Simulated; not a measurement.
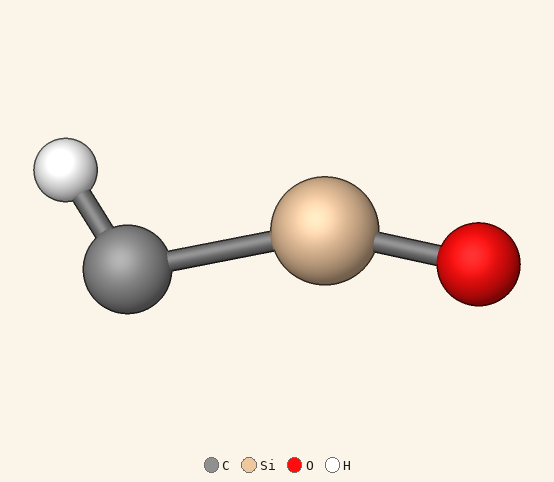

State: charge +1, singlet. The geometry was computed by an optimisation with PBE0-D4/def2-TZVP. No frequency run is at hand to confirm it as a minimum. Properties computed with RKS PBE0-D4/def2-TZVPP.

What is the HOMO–LUMO gap?

2.91 eV.

Estimate the HOMO energy (Kohn–Sham orbital).

−15.58 eV.

Timing: the PBE0-D4/def2-TZVPP run behind this (4 atoms in its input) took 0.8 s of wall time on 2 threads of AMD EPYC 7B13. The host was shared, so the time is rough. The program was a development build.
